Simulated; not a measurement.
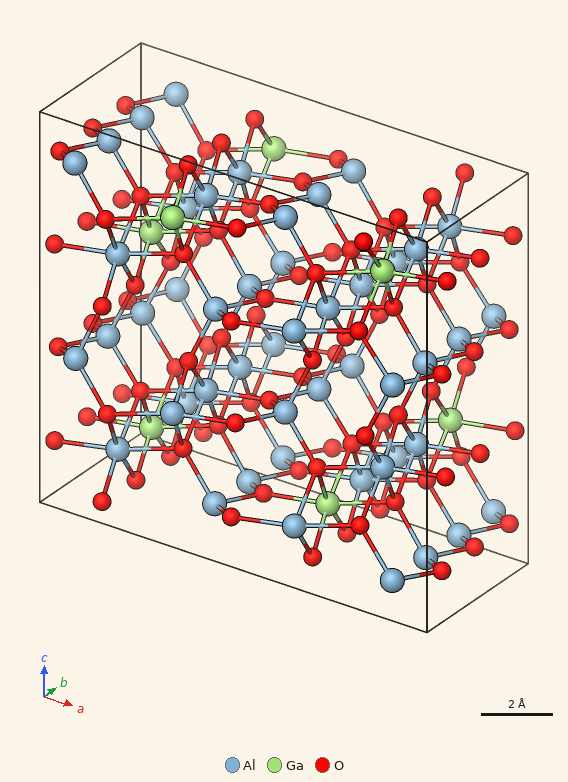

Fig. 1: The structure (ball-and-stick view of the cell of the calculation, seen slightly off an axis). An atom can appear more than once, as a periodic image.

## Al₄₂Ga₆O₇₂: single-point calculation (part 1 of 2)

- system: Al₄₂Ga₆O₇₂ (120 atoms in the cell)
- method: DFT, HSE06, PAW, plane waves (unnamed code)

The structure was built on a prototype by a generator; it need not be a known phase.

**Input file**
```yaml
crystal:
  lattice:
    - [11.885116, 0.000000, -0.024221]
    - [0.000000, 8.819797, 0.000000]
    - [-2.719096, 0.000000, 10.981191]
  atoms:
    - { symbol: Al, position: [0.408329, 0.165979, 0.103327] }
    - { symbol: Al, position: [0.410382, 0.166812, 0.601996] }
    - { symbol: Al, position: [0.408673, 0.501285, 0.101201] }
    - { symbol: Al, position: [0.410976, 0.500019, 0.601902] }
    - { symbol: Al, position: [0.410684, 0.832619, 0.104121] }
    - { symbol: Al, position: [0.410131, 0.832918, 0.602100] }
    - { symbol: Al, position: [0.158623, 0.164981, 0.159722] }
    - { symbol: Al, position: [0.158040, 0.165869, 0.659498] }
    - { symbol: Al, position: [0.158638, 0.834460, 0.160135] }
    - { symbol: Al, position: [0.158047, 0.834095, 0.658801] }
    - { symbol: Al, position: [0.092619, 0.001295, 0.399311] }
    - { symbol: Al, position: [0.091022, 0.998383, 0.899355] }
    - { symbol: Al, position: [0.089089, 0.331744, 0.396624] }
    - { symbol: Al, position: [0.091667, 0.333199, 0.897563] }
    - { symbol: Al, position: [0.091320, 0.666807, 0.397253] }
    - { symbol: Al, position: [0.089557, 0.667861, 0.897006] }
    - { symbol: Al, position: [0.910589, 0.999187, 0.103578] }
    - { symbol: Al, position: [0.911123, 0.000265, 0.603951] }
    - { symbol: Al, position: [0.909831, 0.332808, 0.102901] }
    - { symbol: Al, position: [0.907808, 0.332448, 0.600974] }
    - { symbol: Al, position: [0.907926, 0.667648, 0.100871] }
    - { symbol: Al, position: [0.908766, 0.666905, 0.603251] }
    - { symbol: Al, position: [0.657610, 0.998954, 0.158745] }
    - { symbol: Al, position: [0.657262, 0.999281, 0.657842] }
    - { symbol: Al, position: [0.657415, 0.333864, 0.657817] }
    - { symbol: Al, position: [0.657645, 0.667341, 0.159548] }
    - { symbol: Al, position: [0.657404, 0.666537, 0.658382] }
    - { symbol: Al, position: [0.342872, 0.999997, 0.342008] }
    - { symbol: Al, position: [0.342910, 0.332594, 0.342505] }
    - { symbol: Al, position: [0.342739, 0.334249, 0.841411] }
    - { symbol: Al, position: [0.342782, 0.667145, 0.342602] }
    - { symbol: Al, position: [0.342439, 0.666122, 0.841275] }
    - { symbol: Al, position: [0.590490, 0.166157, 0.398669] }
    - { symbol: Al, position: [0.590464, 0.167008, 0.897125] }
    - { symbol: Al, position: [0.589889, 0.500331, 0.398227] }
    - { symbol: Al, position: [0.589627, 0.501063, 0.896259] }
    - { symbol: Al, position: [0.588800, 0.833219, 0.398275] }
    - { symbol: Al, position: [0.593020, 0.831616, 0.899214] }
    - { symbol: Al, position: [0.841930, 0.166988, 0.341403] }
    - { symbol: Al, position: [0.842405, 0.499098, 0.341358] }
    - { symbol: Al, position: [0.841705, 0.501303, 0.840657] }
    - { symbol: Al, position: [0.841436, 0.831948, 0.840336] }
    - { symbol: Ga, position: [0.157958, 0.500260, 0.156563] }
    - { symbol: Ga, position: [0.157550, 0.499638, 0.656047] }
    - { symbol: Ga, position: [0.656891, 0.333606, 0.156444] }
    - { symbol: Ga, position: [0.343503, 0.999239, 0.843730] }
    - { symbol: Ga, position: [0.842177, 0.166197, 0.843892] }
    - { symbol: Ga, position: [0.842750, 0.833781, 0.344205] }
    - { symbol: O, position: [0.340846, 0.166066, 0.445642] }
    - { symbol: O, position: [0.338464, 0.171755, 0.947297] }
    - { symbol: O, position: [0.339061, 0.499637, 0.445811] }
    - { symbol: O, position: [0.338370, 0.500495, 0.944827] }
    - { symbol: O, position: [0.340509, 0.834041, 0.445667] }
    - { symbol: O, position: [0.338980, 0.827341, 0.948350] }
    - { symbol: O, position: [0.326838, 0.165415, 0.218036] }
    - { symbol: O, position: [0.326677, 0.171399, 0.715236] }
    - { symbol: O, position: [0.330295, 0.500324, 0.219574] }
    - { symbol: O, position: [0.331077, 0.499842, 0.719087] }
    - { symbol: O, position: [0.327514, 0.834042, 0.217882] }
    - { symbol: O, position: [0.326118, 0.828529, 0.715034] }
    - { symbol: O, position: [0.004681, 0.165066, 0.370874] }
    - { symbol: O, position: [0.008531, 0.166075, 0.873007] }
    - { symbol: O, position: [0.006429, 0.500284, 0.372166] }
    - { symbol: O, position: [0.006150, 0.499586, 0.872478] }
    - { symbol: O, position: [0.009262, 0.834441, 0.372634] }
    - { symbol: O, position: [0.004067, 0.833784, 0.870693] }
    - { symbol: O, position: [0.161194, 0.999147, 0.055771] }
    - { symbol: O, position: [0.161365, 0.000701, 0.555914] }
    - { symbol: O, position: [0.162992, 0.327203, 0.053392] }
    - { symbol: O, position: [0.160980, 0.326762, 0.552056] }
    - { symbol: O, position: [0.161795, 0.673361, 0.052685] }
    - { symbol: O, position: [0.162499, 0.672097, 0.552688] }
    - { symbol: O, position: [0.838593, 0.006075, 0.448630] }
    - { symbol: O, position: [0.838005, 0.992944, 0.947853] }
    - { symbol: O, position: [0.839039, 0.332924, 0.444522] }
    - { symbol: O, position: [0.837067, 0.339473, 0.947473] }
    - { symbol: O, position: [0.838286, 0.660915, 0.447599] }
    - { symbol: O, position: [0.839447, 0.666969, 0.944184] }
    - { symbol: O, position: [0.174170, 0.000364, 0.283721] }
    - { symbol: O, position: [0.169842, 0.999229, 0.781387] }
    - { symbol: O, position: [0.174555, 0.327535, 0.285263] }
    - { symbol: O, position: [0.174844, 0.328958, 0.784606] }
    - { symbol: O, position: [0.175525, 0.671781, 0.285190] }
    - { symbol: O, position: [0.173880, 0.671531, 0.784650] }
    - { symbol: O, position: [0.825903, 0.004515, 0.215577] }
    - { symbol: O, position: [0.825274, 0.994406, 0.715000] }
    - { symbol: O, position: [0.830434, 0.333037, 0.219682] }
    - { symbol: O, position: [0.824997, 0.338481, 0.714957] }
    - { symbol: O, position: [0.825825, 0.662148, 0.215437] }
    - { symbol: O, position: [0.826107, 0.666615, 0.717101] }
    - { symbol: O, position: [0.494307, 0.000414, 0.127322] }
    - { symbol: O, position: [0.494709, 0.999678, 0.629041] }
    - { symbol: O, position: [0.490642, 0.333489, 0.127910] }
    - { symbol: O, position: [0.495358, 0.333390, 0.628324] }
    - { symbol: O, position: [0.495140, 0.665988, 0.129330] }
    - { symbol: O, position: [0.495303, 0.666697, 0.628179] }
    - { symbol: O, position: [0.504943, 0.000235, 0.371705] }
    - { symbol: O, position: [0.509765, 0.998558, 0.872452] }
    - { symbol: O, position: [0.505778, 0.332965, 0.371650] }
    - { symbol: O, position: [0.505836, 0.333463, 0.873010] }
    - { symbol: O, position: [0.504563, 0.666497, 0.372267] }
    - { symbol: O, position: [0.505145, 0.667677, 0.871266] }
    - { symbol: O, position: [0.662561, 0.161252, 0.052510] }
    - { symbol: O, position: [0.660661, 0.166574, 0.555049] }
    - { symbol: O, position: [0.660986, 0.506252, 0.052187] }
    - { symbol: O, position: [0.659660, 0.500346, 0.554654] }
    - { symbol: O, position: [0.661527, 0.832444, 0.056036] }
    - { symbol: O, position: [0.659893, 0.832777, 0.554347] }
    - { symbol: O, position: [0.673716, 0.161653, 0.284978] }
    - { symbol: O, position: [0.669848, 0.166906, 0.780387] }
    - { symbol: O, position: [0.674036, 0.504546, 0.285358] }
    - { symbol: O, position: [0.672794, 0.500730, 0.782553] }
    - { symbol: O, position: [0.669138, 0.833543, 0.281550] }
    - { symbol: O, position: [0.673367, 0.832055, 0.782705] }
    - { symbol: O, position: [0.995026, 0.166482, 0.127087] }
    - { symbol: O, position: [0.994656, 0.167707, 0.630158] }
    - { symbol: O, position: [0.991656, 0.500716, 0.127999] }
    - { symbol: O, position: [0.991097, 0.499430, 0.628359] }
    - { symbol: O, position: [0.995152, 0.832453, 0.130081] }
    - { symbol: O, position: [0.994636, 0.832506, 0.627289] }
  symmetry: { detect: false }
kpoints:
  mp_grid: { grid: [1, 1, 1], shift: [0.25, 0.25, 0.25] }
hamiltonian:
  xc: hse06
scf:
  occupations: { method: fermi_dirac, width: 0.01 }
output:
  forces: true
  eigenvalues: true
  populations: true
  eigenstates: { kpoints: [[0.25, 0.25, 0.25]], e_range: [-6.0, 6.0], localisation: true }
```

Run as:
```bash
dft run in.yaml --threads 4 --pin off --max-ram 61750MiB --runs-dir r --events-out ev --progress --plain --backend cuda --devices 0, --max-vram 37GiB
```

**Log**
```
Pseudopotentials: kind: paw
Functional definition: HSE06
  parameter a = 0.25
  parameter omega = 0.11/bohr
  exchange = pbe_x - a*pbe_x_sr(omega) + a*exact_x_sr(omega)
  correlation = pbe_c
Crystal: 120 atoms, lattice volume = 1150.515 Å³
Basis set: ecut = 420 eV, 22427 PW (Γ), exchange–correlation on 160×120×160 points (8 copies of the dense FFT grid, shifted against one another)
Bands: 438, of which v1, the nominal top of the filled ones, is band 318 counted from 1 (317 counted from 0)
Symmetry: 1 space group operations
k-points: 1
Non-local potential: Al, projectors of the file, l = 0: 2, l = 1: 2, l = 2: 1
Non-local potential: Ga, projectors of the file, l = 0: 2, l = 1: 2, l = 2: 3, l = 3: 1
Non-local potential: O, projectors of the file, l = 0: 2, l = 1: 2, l = 2: 1
PAW form: soft (Blöchl's): semilocal exchange-correlation on the pseudo side does not see the compensation charge
PAW frozen core: Al, regenerated for the run's functional, and the local potential with it (the file was generated under x = pbe(κ = 0.804, μ = 0.2195149727645171), c = pbe(β = 0.06672455060314922))
PAW frozen core: Ga, regenerated for the run's functional, and the local potential with it (the file was generated under x = pbe(κ = 0.804, μ = 0.2195149727645171), c = pbe(β = 0.06672455060314922))
PAW frozen core: O, regenerated for the run's functional, and the local potential with it (the file was generated under x = pbe(κ = 0.804, μ = 0.2195149727645171), c = pbe(β = 0.06672455060314922))
PAW one-centre angular grid: Al, 110 points (default); XC on 64 Gauss nodes
PAW one-centre angular grid: Ga, 590 points (default); XC on 64 Gauss nodes
PAW one-centre angular grid: O, 110 points (default); XC on 96 Gauss nodes
Initial density: superposition of atomic densities (neutral atoms: chi_scale 0, normalization atom), corrected by the library's trained network
Initial wavefunctions: pseudopotential atomic-orbital guess
Functional: x = pbe(κ = 0.804, μ = 0.2195149727645171), c = pbe(β = 0.06672455060314922), warm-up for x = pbe(κ = 0.804, μ = 0.2195149727645171) + 0.25 (exact − pbe) at short range (hse, ω = 0.20786987370883472 Å⁻¹), c = pbe(β = 0.06672455060314922); HSE06 as pw.x's `hse` composes it (authors' and Libxc's form: `xc: wpbeh`)
SCF iter   1: F=—  HF=-86288.770756 eV  |F-HF|=—  |Δ(HF+E_count)|=         —  Δρ=1.62e-3  dr2=2.74e-2  ethr=1.77e-3  ⟨swp⟩=20.0  Hψ=2574  notcnv=0
preconditioner: auto → none  [insulator: Δε(μ)=5.008 eV  Ē_g=16.921 eV  σ=0.010 eV  W_gap=1.00  n_scr=298 (ndim 8)  ℏωp=27.6 eV  f_vac=0.000  D(μ)=0.00/eV (n_scr^D=0)]
SCF iter   2: F=—  HF=-86288.812399 eV  |F-HF|=—  |Δ(HF+E_count)|=   4.16e-2  Δρ=7.60e-4  dr2=2.90e-3  ethr=4.30e-6  ⟨swp⟩=9.0  Hψ=1903  notcnv=0  defer=21
iter 3 solved again at ethr=4.25e-8 eV; its pass at ethr=4.55e-7 eV (dr2=2.70e-4 eV) is discarded
SCF iter   3: F=-86288.816777 eV  HF=-86288.816222 eV  |F-HF|=5.56e-4  |Δ(HF+E_count)|=   3.82e-3  Δρ=2.45e-4  dr2=2.66e-4  ethr=4.25e-8  ⟨swp⟩=6.0  Hψ=1934  notcnv=0  defer=18
SCF 1 stopped early in 3 iterations: F = -86288.816777 eV  dr2 = 2.66e-4
  greatest PAW one-centre occupation: 0.998 electrons in one spin orbital (limit 2), on the Ga atom at site 42 (counted from 0), in its partial waves of l = 2
Initial density: handed on by an earlier stage of this run
Initial wavefunctions: those handed on with the density
Functional: x = pbe(κ = 0.804, μ = 0.2195149727645171) + 0.25 (exact − pbe) at short range (hse, ω = 0.20786987370883472 Å⁻¹), c = pbe(β = 0.06672455060314922); HSE06 as pw.x's `hse` composes it (authors' and Libxc's form: `xc: wpbeh`)
Exchange kernel: α = 0.2500, screened, ω = 0.2079 Å⁻¹, Wigner–Seitz truncation, v(0) = 919.4397 eV·Å³, q-mesh 1×1×1, nearest image of the exchange supercell L = 8.82 Å, pair-density grid 60×45×54, without the augmentation charges, whose exchange is taken in its separable form (sized by the pseudopotential files, 80×60×75 at the most), smooth part of the exchange summed in real space on grids 78×44
Frozen-core exchange: fock
SCF iter   1: F=—  HF=-86304.533130 eV  |F-HF|=—  |Δ(HF+E_count)|=         —  Δρ=9.12e-3  dr2=4.97e-1  ethr=4.19e-7  ⟨swp⟩=18.0  Hψ=2625  notcnv=0
preconditioner: auto → none  [insulator: Δε(μ)=6.835 eV  Ē_g=19.557 eV  σ=0.010 eV  W_gap=1.00  n_scr=298 (ndim 8)  ℏωp=27.6 eV  f_vac=0.000  D(μ)=0.00/eV (n_scr^D=0)]
SCF iter   2: F=—  HF=-86304.346219 eV  |F-HF|=—  |Δ(HF+E_count)|=   1.87e-1  Δρ=4.20e-3  dr2=8.93e-2  ethr=4.19e-7  ⟨swp⟩=6.0  Hψ=1821  notcnv=0
SCF iter   3: F=—  HF=-86304.564451 eV  |F-HF|=—  |Δ(HF+E_count)|=   2.18e-1  Δρ=2.03e-3  dr2=3.06e-2  ethr=4.19e-7  ⟨swp⟩=7.0  Hψ=1800  notcnv=0
SCF iter   4: F=—  HF=-86304.554644 eV  |F-HF|=—  |Δ(HF+E_count)|=   9.81e-3  Δρ=3.31e-4  dr2=8.12e-4  ethr=4.19e-7  ⟨swp⟩=4.0  Hψ=1570  notcnv=0
SCF iter   5: F=—  HF=-86304.557014 eV  |F-HF|=—  |Δ(HF+E_count)|=   2.37e-3  Δρ=2.53e-4  dr2=6.02e-4  ethr=8.49e-8  ⟨swp⟩=9.0  Hψ=1320  notcnv=0
SCF iter   6: F=-86304.556849 eV  HF=-86304.556875 eV  |F-HF|=2.58e-5  |Δ(HF+E_count)|=   1.39e-4  Δρ=5.65e-5  dr2=4.65e-5  ethr=8.49e-8  ⟨swp⟩=3.0  Hψ=1022  notcnv=0
SCF 2 stopped early in 6 iterations: F = -86304.556849 eV  dr2 = 4.65e-5
  Residual-converged pass: ⟨swp⟩=4.0  Hψ=1275  notcnv=0  max |occ|·‖R‖ = 4.3e-6 eV (tolerance 6.7e-6 eV)  dr2=4.85e-5  dr2_onsite=3.29e-6  max |Δocc| = 0.0e0
hybrid outer 1: dexx = +2.468e-1 eV, tail = 3.98e-4 eV
SCF iter   1: F=—  HF=-86304.554003 eV  |F-HF|=—  |Δ(HF+E_count)|=         —  Δρ=3.80e-5  dr2=9.86e-6  ethr=3.13e-7  ⟨swp⟩=12.0  Hψ=1222  notcnv=0
preconditioner: auto → none  [insulator: Δε(μ)=6.847 eV  Ē_g=19.529 eV  σ=0.010 eV  W_gap=1.00  n_scr=298 (ndim 8)  ℏωp=27.6 eV  f_vac=0.000  D(μ)=0.00/eV (n_scr^D=0)]
SCF iter   2: F=—  HF=-86304.554016 eV  |F-HF|=—  |Δ(HF+E_count)|=   1.24e-5  Δρ=2.41e-5  dr2=3.77e-6  ethr=1.39e-9  ⟨swp⟩=9.0  Hψ=1504  notcnv=0  defer=1
SCF iter   3: F=—  HF=-86304.554015 eV  |F-HF|=—  |Δ(HF+E_count)|=   6.92e-7  Δρ=8.17e-6  dr2=2.01e-7  ethr=5.53e-10  ⟨swp⟩=5.0  Hψ=1021  notcnv=0
SCF iter   4: F=—  HF=-86304.554016 eV  |F-HF|=—  |Δ(HF+E_count)|=   6.53e-7  Δρ=5.38e-6  dr2=2.43e-7  ethr=2.59e-11  ⟨swp⟩=9.0  Hψ=1638  notcnv=0  defer=17
SCF iter   5: F=-86304.554016 eV  HF=-86304.554016 eV  |F-HF|=4.50e-8  |Δ(HF+E_count)|=   4.69e-8  Δρ=2.26e-6  dr2=4.95e-8  ethr=2.59e-11  ⟨swp⟩=6.0  Hψ=1114  notcnv=0  defer=4
SCF 3 converged in 5 iterations: F = -86304.554016 eV  dr2 = 4.95e-8
  Residual-converged pass: ⟨swp⟩=2.0  Hψ=756  notcnv=0  max |occ|·‖R‖ = 2.9e-6 eV (tolerance 3.4e-6 eV)  dr2=4.98e-8  dr2_onsite=3.22e-9  max |Δocc| = 0.0e0
```

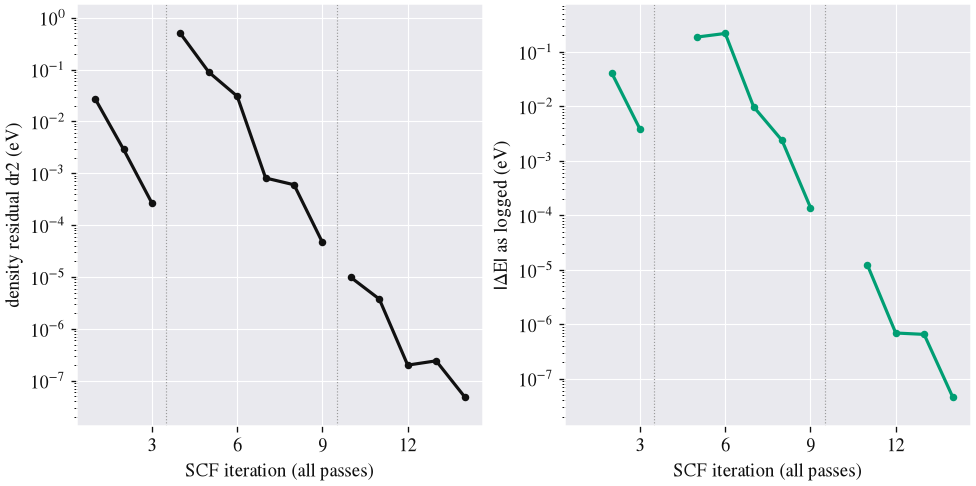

Fig. 2: Convergence of the self-consistent field: density residual dr2 and size of the energy change against the SCF iteration. The run starts with a semilocal functional; after that each stretch between dotted lines is one SCF of the hybrid functional between two exact rebuilds of the exchange operator by the outer loop. Early passes are stopped at a loose threshold. The passes take 3, 6 and 5 iterations.

```
hybrid outer 2: dexx = +5.987e-6 eV, tail = 1.70e-7 eV, Δε = 1.20e-3 eV (about 2.78e-5 eV left of the loop's levels), ΔF = 4.29e-3 eV/Å (tail 2.96e-4)
NSCF: frozen V_eff on 1 k-points
hybrid SCF converged: 2 outer / 11 inner (+3 warm-up), last move |dexx| = 5.99e-6 eV, tail = 1.70e-7 eV
Stability not checked: this state was not tested for a lower state beside it, because the functional holds exact exchange (a hybrid, or Hartree-Fock), whose exchange loop this test does not read (fock_operator; see scf.lower_state_search)
Free energy (F): -86304.554015 eV
Harris-Foulkes:  -86304.554015 eV  (|F-HF|=4.50e-8)
Internal energy: -86304.554015 eV  (E = F + TS)
E sigma→0 (E₀):  -86304.554015 eV
Fermi energy:    9.020948 eV
```

Run time: the HSE06 single point behind this (120 atoms in its input) took 66 s on one NVIDIA H100 GPU, with 4 threads of AMD EPYC 7R13. The host was shared, and the unnamed code was a development build.
